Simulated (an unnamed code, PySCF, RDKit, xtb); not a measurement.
# Solving AlSiH2BrOF+, step by step

Given the formula AlSiH2BrOF+ (charge +1) and nothing else, which arrangement of the atoms is the most stable in the gas at 1000 K, and what are its properties?

Plan: many cheap relaxations first (GFN2-xTB), then density-functional screening, relaxation at B3LYP-D3(BJ)/def2-SVP, vibrations and a final energy. The numbers are computed, not measured.

7 further runs of the same task are left out: 7 set aside as unsound or not needed.

**1. Candidates**

A program enumerates the bonding patterns with one Lewis structure each (two rings at most, one unusual centre or charged pair), with their diastereomers. O–O, O–halogen and N–halogen bonds and N–N–N chains are not drawn. That gives 45 candidates.

c051 [OH2+][Al]([Br])[Si]F (triplet); c113 O[Si+](Br)[AlH][F]; c144 [F][AlH2-]/[O+]=[Si+]\Br; c146 [F][AlH][OH+][Si]Br; c166 F[Si@H](Br)[OH+][Al] (triplet); c184 F[SiH2][O][Al+][Br]; c186 [F][Al]([Br])[OH+][SiH] (triplet); c187 [F][Al@@H-]1[OH+][Si+]1Br; c219 F[Si][OH+][AlH][Br]; c220 [OH][Al+][Si@H](F)Br; c267 O[Si@](F)([AlH+])Br; c269 [F][Al]1[OH+][Si@@H]1Br; c275 F[Si][OH+][AlH][Br] (triplet); c296 [F][Al]([Br])[O][SiH2+]; c333 [F][Al]([Br])[OH+][SiH]; c363 [OH2+][Al]([Br])[Si]F; c366 [OH][AlH][Si+](F)Br; c442 [F][Al@H-]([Br])[O+]=[SiH+]; c448 [OH2+][Si@](F)([Al])Br (triplet); c453 [OH][Al]([Br])[SiH+]F; c454 O[Si+](F)[AlH][Br]; c460 [F][AlH][O][SiH+]Br; c462 F/[Si+]=[O+]/[AlH2-][Br]; c475 F[Si@]1(Br)[OH+][AlH]1; c506 [OH2+][Al]([F])[Si]Br (triplet); c510 F[Si@H](Br)[O][AlH+]; c579 F[Si@@H]1[OH+][Al]1[Br]; c593 O[SiH+][Al]([F])[Br]; c646 [OH2+][Si][Al]([F])[Br] (triplet); c674 [OH+]=[Si+][Al@H-]([F])[Br]; c681 F[Si+]1[OH+][Al@@H-]1[Br]; c731 [F][AlH2-]/[O+]=[Si+]/Br; c744 [OH2+][Si][Al]([F])[Br]; c752 [F][Al@-]1([Br])[OH+][SiH+]1; c754 F/[Si+]=[O+]\[AlH2-][Br]; c764 O[Si@H](Br)[Al+][F]; c814 F[SiH+][O][AlH][Br]; c820 O[Si@H](F)[Al+][Br]; c832 [OH][Al]([F])[SiH+]Br; c887 [F][AlH][OH+][Si]Br (triplet); and 5 more.

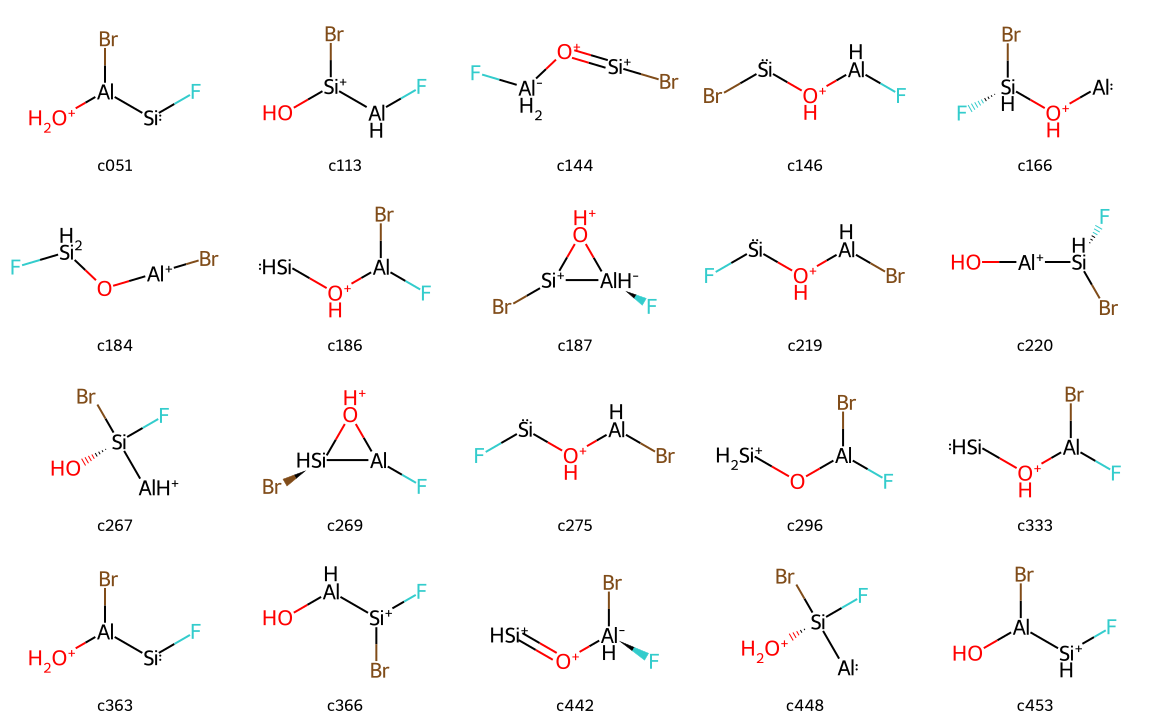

Structural formulas of the candidates (the first 20).

Candidates are built by distance geometry, with a force field where one applies, in up to four conformers (letters a to d). 10 starts with atoms placed at random are added, to find patterns that the rules miss.

**2. Search with GFN2-xTB**

All 95 starts are relaxed the same way. One of them, c674a (enumerated, embedded by distance geometry and UFF), in full:

File start.xyz:

```xyz
7
c674a
Al     0.455408     0.765367    -1.505667
Br    -1.713957     1.364589    -2.195050
F      1.675903     1.856758    -2.247990
O      0.770917     0.981898     2.378063
Si     0.648242     0.911776     0.845960
H      0.040260     1.270125     2.889035
H      0.761535    -0.735386    -1.998596
```

On the command line:

```bash
$ xtb start.xyz --gfn 2 --opt --chrg 1
```

The program printed, cut to the lines that bear on the results:

```text
* xtb version 6.7.1
[...]
          :  # basis functions                  40          :
[...]
          :  # electrons                        28          :
[...]
          :  Hamiltonian                  GFN2-xTB          :
[...]
          :  net charge                          1          :
          :  unpaired electrons                  0          :
[...]
   *** convergence criteria satisfied after 31 iterations ***
[...]
   *** GEOMETRY OPTIMIZATION CONVERGED AFTER 32 ITERATIONS ***
[...]
   *** convergence criteria satisfied after 3 iterations ***
[...]
         ::                     SUMMARY                     ::
         :::::::::::::::::::::::::::::::::::::::::::::::::::::
         :: total energy             -16.453777991224 Eh    ::
         :: gradient norm              0.000383107037 Eh/a0 ::
         :: HOMO-LUMO gap              2.472244755725 eV    ::
         ::.................................................::
         :: SCC energy               -16.526871195857 Eh    ::
         :: -> isotropic ES            0.167304282258 Eh    ::
         :: -> anisotropic ES         -0.008608766121 Eh    ::
         :: -> anisotropic XC         -0.013840697563 Eh    ::
         :: -> dispersion             -0.004609243232 Eh    ::
         :: repulsion energy           0.073093204633 Eh    ::
         :: add. restraining           0.000000000000 Eh    ::
         :: total charge               1.000000000000 e     ::
         :::::::::::::::::::::::::::::::::::::::::::::::::::::
[...]
        14        2.0000           -0.6088437             -16.5675 (HOMO)
        15                         -0.5179904             -14.0952 (LUMO)
[...]
          | TOTAL ENERGY              -16.453777991224 Eh   |
          | GRADIENT NORM               0.000383107037 Eh/α |
          | HOMO-LUMO GAP               2.472244755725 eV   |
           -------------------------------------------------
[...]
```

**3. Distinct minima at GFN2-xTB**

93 of the 95 relaxations converged; 35 ended on a minimum already found. 58 distinct structures remain, the lowest 22 here:

```tsv
label	start	SMILES after	spin	energy (kcal/mol)	note
c965b	drawn	[F][Al]([Br])[O][SiH2+]	singlet	0.0	bonds changed
c731b	drawn	[F][AlH][O][SiH+]Br	singlet	14.7	bonds changed
c460a	drawn	[F][AlH][O][SiH+]Br	singlet	14.9	
c754b	drawn and random	[F][SiH][O][AlH][Br] ‡	singlet	19.2	bonds changed
c704	random and drawn	[F][SiH][O][AlH][Br] ‡	singlet	19.5	
c031	random	[F][AlH]([BrH])[O][Si] ‡	singlet	27.0	
c184a	drawn	[F][SiH2][O][Al][Br] ‡	singlet	31.9	
c333a	drawn	[F][Al]1([Br])[OH][SiH]1 ‡	singlet	32.7	
c593a	drawn	O[SiH+][Al]([F])[Br]	singlet	34.5	
c568	random	O[SiH+][Al]([F])[Br]	singlet	34.9	
c113a	drawn and random	[F][AlH]1[OH][Si]1[Br] ‡	singlet	40.9	bonds changed
c579a	drawn	[OH][Al]([Br])[SiH+]F	singlet	41.4	bonds changed
c415	random	[BrH].[F][AlH][O][Si] ‡	singlet	42.4	fell apart
c674a	drawn	[OH][Si]1[Br][AlH]1[F] ‡	singlet	42.8	bonds changed
c333b	drawn	[F][AlH]1([Br])[OH][Si]1 ‡	singlet	43.6	bonds changed
c681a	drawn	[F][Si]1[OH][AlH]1[Br] ‡	singlet	44.3	
c269a	drawn	[OH][Al]([F])[SiH+]Br	singlet	44.5	bonds changed
c764a	drawn	[OH][Al]([F])[SiH+]Br	singlet	44.5	bonds changed
c454a	drawn	[F][AlH][Br].[OH][Si] ‡	singlet	45.0	loosely bound
c832a	drawn	[OH][Al]([F])[SiH][Br] ‡	singlet	45.1	
c219a	drawn	[Br][AlH]1[OH][Si][F]1 ‡	singlet	45.4	bonds changed
c965a	drawn	[F][Al][O][SiH2][Br] ‡	singlet	49.9
```

‡ marks the bonded skeleton alone, with all bonds drawn single: no Lewis structure was assigned that passes a check against the bond lengths.

GFN2-xTB has no spin polarisation, so it can't rank spin states and is rough for open shells.

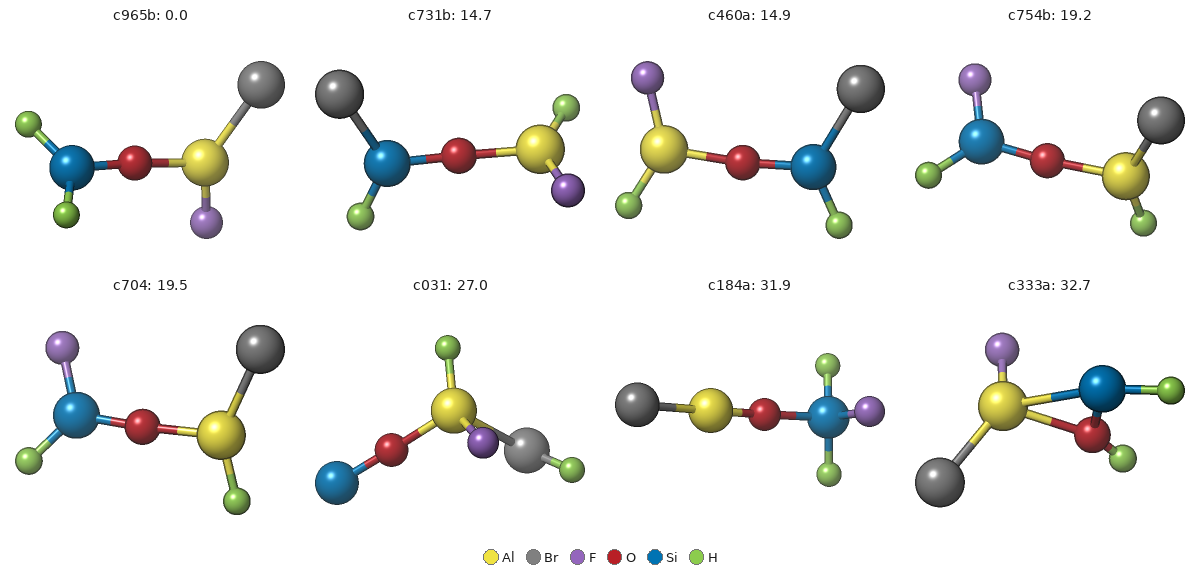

The 8 lowest minima that did not fall apart, with their GFN2-xTB energies in kcal/mol.

**4. Second filter: single points**

A choice of the minima (the low ones first, few conformers of a pattern, up to a cap) and the lowest that fell apart get a single point at r2SCAN-D4/def2-SVP on the tight-binding geometry, and one at HF/STO-3G for comparison. The lowest singlets are also tried as triplets at the same geometry (label ending in t). The first, c965b:

File input.yaml:

```yaml
crystal:
  periodic: [false, false, false]
  atoms:
    - {symbol: Al, position_ang: [-2.920971, -2.891874, -0.900333]}
    - {symbol: Br, position_ang: [-3.302552, -4.804630, 0.134169]}
    - {symbol: F, position_ang: [-3.313567, -2.108597, -2.269254]}
    - {symbol: O, position_ang: [-1.847193, -1.800965, -0.005114]}
    - {symbol: Si, position_ang: [-0.918265, -0.764828, 0.707643]}
    - {symbol: H, position_ang: [-1.591996, 0.418863, 1.214746]}
    - {symbol: H, position_ang: [0.484610, -1.138278, 0.762899]}
basis:
  gaussian: {orbitals: def2-SVP}
total_charge: 1
hamiltonian: {xc: r2scan, dispersion: d4}
scf: {lower_state_search: off}
output: {orbitals: {seedname: orbitals}}
```

On the command line:

```bash
$ dft run input.yaml --threads 2 --pin off --max-ram 4350MiB --events-out events.jsonl --progress --plain --runs-dir runs
```

The program printed, cut to the lines that bear on the results:

```text
Warning: RAYON_NUM_THREADS=2 ignored (pool sized by the plan → 2); use --threads N
Functional definition: r2SCAN
  name "r2SCAN"
[...]
1141 factors; their error is unknown
[...]
mean field -89294.47972780 eV, -3281.5116040245 hartree, gradient 9.1e-6 eV, S^2 0.000000; 0 other end points of the search recorded, 0 dependent functions left out
reference -89294.47973978 eV, -3281.5116044646 hartree; 40, 40 occupied and 66, 66 virtual orbitals, 1141 factors
Total energy: -89294.52075552 eV, -3281.5131117654 hartree
Checks for a lower state left out: stability, starts, cluster_reference, orbital_swaps, neighbouring_geometries, increment
```

Run time: 1.3 s. Hardware: 2 threads of Intel Xeon Platinum 8375C at 2.90GHz (Ice Lake), shared host.

Relative energies in kcal/mol, each column from its lowest structure that stays in one piece:

```tsv
label	SMILES	spin	GFN2-xTB	HF/STO-3G	r2SCAN-D4/def2-SVP
c965b	[F][Al]([Br])[O][SiH2+]	singlet	0.0	0.0	0.0
c731b	[F][AlH][O][SiH+]Br	singlet	14.7	13.3	9.2
c460a	[F][AlH][O][SiH+]Br	singlet	14.9	15.0	9.9
c754b	[F][SiH][O][AlH][Br] ‡	singlet	19.2	13.5	10.6
c704	[F][SiH][O][AlH][Br] ‡	singlet	19.5	15.1	11.2
c031	[F][AlH]([BrH])[O][Si] ‡	singlet	27.0	7.1	28.1
c415	[BrH].[F][AlH][O][Si] ‡	singlet	42.4	20.2	36.0
c965bt	[F][Al]([Br])[O][SiH2+]	triplet	–	–	99.4
c731bt	[F][AlH][O][SiH+]Br	triplet	–	–	122.1
```

‡ marks the bonded skeleton alone, with all bonds drawn single: no Lewis structure was assigned that passes a check against the bond lengths.

**5. Patterns that tight binding lost**

Some ordinary bonding patterns rearranged or fell apart under GFN2-xTB. Their starts are relaxed at r2SCAN-D4/def2-SVP instead (label ending in r). The first, c113ar:

File input.yaml:

```yaml
crystal:
  periodic: [false, false, false]
  atoms:
    - {symbol: Al, position_ang: [-3.108499, -2.816362, -0.116753]}
    - {symbol: Br, position_ang: [-1.785784, 0.482285, 1.597712]}
    - {symbol: F, position_ang: [-4.527428, -2.866193, 0.905076]}
    - {symbol: O, position_ang: [-0.147291, -1.103289, -0.963544]}
    - {symbol: Si, position_ang: [-1.506647, -1.125312, 0.056570]}
    - {symbol: H, position_ang: [0.507873, -1.642210, -0.512974]}
    - {symbol: H, position_ang: [-2.925281, -4.016864, -1.241213]}
basis:
  gaussian:
    orbitals: def2-SVP
total_charge: 1
hamiltonian:
  xc: {name: r2SCAN}
  dispersion: d4
scf:
  lower_state_search: "off"
relax:
  f_tol: 0.01
output: {orbitals: {seedname: orbitals}}
```

On the command line:

```bash
$ dft run input.yaml --threads 2 --pin off --max-ram 4350MiB --events-out events.jsonl --progress --plain --runs-dir runs
```

The program printed, cut to the lines that bear on the results:

```text
Warning: RAYON_NUM_THREADS=2 ignored (pool sized by the plan → 2); use --threads N
[...]
[... 2 set-up lines as earlier in the session ...]
[...]
1141 factors; their error is unknown
[...]
mean field -89291.71097348 eV, -3281.4098541801 hartree, gradient 3.2e-6 eV, S^2 0.000000; 0 other end points of the search recorded, 0 dependent functions left out
[...]
reference -89291.71098510 eV, -3281.4098546067 hartree; 40, 40 occupied and 66, 66 virtual orbitals, 1141 factors
[...]
Atom 3 at    -0.148110    -1.424069    -0.718770 Å, force     0.006206     0.005295    -0.000551 eV/Å
Atom 4 at    -1.476952    -1.316014     0.183686 Å, force     0.001930     0.004673     0.003902 eV/Å
Atom 5 at     0.642883    -0.857946    -0.721408 Å, force    -0.002323    -0.004442    -0.001198 eV/Å
Atom 6 at    -3.074245    -4.289494    -1.102144 Å, force     0.002475    -0.000232    -0.003647 eV/Å
Dipole moment:     0.479021    -0.543113    -0.653149 e Å
Checks for a lower state left out: stability, starts, cluster_reference, orbital_swaps, neighbouring_geometries, increment
```

Run time: 32 s. Hardware: 2 threads of Intel Xeon Platinum 8375C at 2.90GHz (Ice Lake), shared host.

Energies at r2SCAN-D4/def2-SVP after that relaxation, from the lowest structure of the screen (which was not relaxed at this level):

```tsv
label	SMILES	spin	energy (kcal/mol)
c113ar	O[Si+](Br)[AlH][F]	singlet	35.3
c267ar	O[Si@](F)([AlH+])Br	singlet	44.4
c454ar	O[Si+](F)[AlH][Br]	singlet	32.8
c764ar	O[Si@H](Br)[Al+][F]	singlet	35.0
c820ar	O[Si@H](F)[Al+][Br]	singlet	26.7
```

(Part 1 of 3 ends here.)
